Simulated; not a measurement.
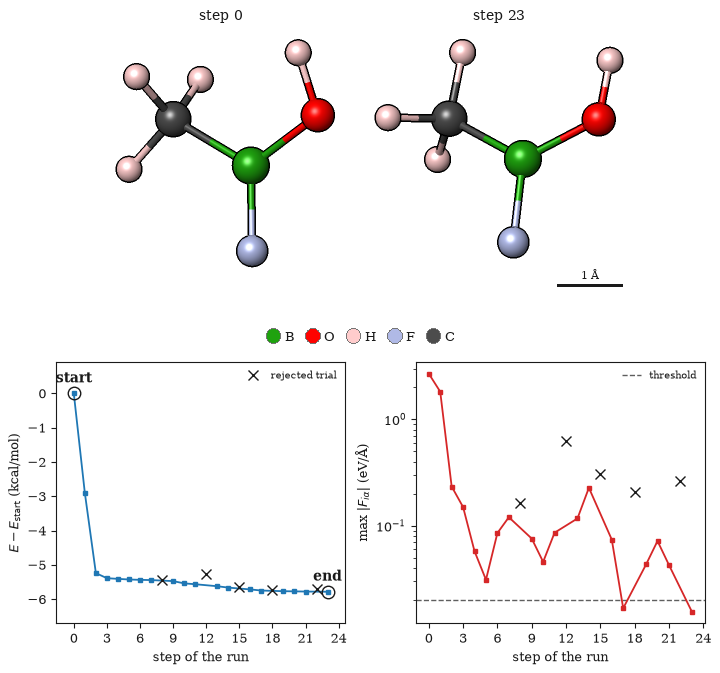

First and last geometry of a relaxation of CH4BFO, with the history of the run. A ball-and-stick model, seen at a tilt.

The run prepares the start of a later molecular dynamics calculation, from a guessed geometry.

All numbers below come from RKS r2SCANh/6-31G. Settings: no spin polarisation; force threshold 0.02 eV/Å; at most 40 steps.

Read the history and describe the run.

Answer. It converged. The atom that moves furthest after the best rigid fit is an H atom (0.76 Å). By element the largest moves are H 0.76 Å, F 0.54 Å, B 0.18 Å, O 0.12 Å, C 0.04 Å. Some distances before and after: B–F 1.320 → 1.374 Å, H–O 1.010 → 0.967 Å, B–O 1.410 → 1.370 Å, B–C 1.600 → 1.563 Å. Bond angles that change, for instance: B–O–H 109.5° → 119.2°, O–B–C 120.0° → 126.6°, O–B–F 120.0° → 114.4°. Among other motions, groups turn about B–C by about 55°. After 18 accepted moves (23 points after the start) the energy has fallen by 5.78 kcal/mol. The largest force component goes from 2.7 to 0.016 eV/Å. The line search rejected the trial steps at points 8, 12, 15, 18, 22 of the run, counted from 0. The forces were under the threshold at step 17 (counted from 0), but the run went on from there. Cost: 32 s on 1 thread of Intel(R) Xeon(R) 6975P-C (Granite Rapids) (shared host), peak memory 0.17 GiB.

```csv
step,"E − E(0), kcal/mol","largest force component, eV/Å",note
0,0.00,2.6870,
1,-2.90,1.8191,
2,-5.24,0.2339,
3,-5.39,0.1499,
4,-5.41,0.0577,
5,-5.42,0.0311,
6,-5.43,0.0855,
7,-5.44,0.1204,
8,-5.43,0.1646,rejected
9,-5.47,0.0759,
10,-5.54,0.0458,
11,-5.56,0.0861,
12,-5.28,0.6210,rejected
13,-5.62,0.1172,
14,-5.66,0.2274,
15,-5.63,0.3085,rejected
16,-5.71,0.0743,
17,-5.75,0.0168,
18,-5.73,0.2089,rejected
19,-5.76,0.0433,
20,-5.77,0.0720,
21,-5.77,0.0429,
22,-5.71,0.2642,rejected
23,-5.78,0.0156,
```
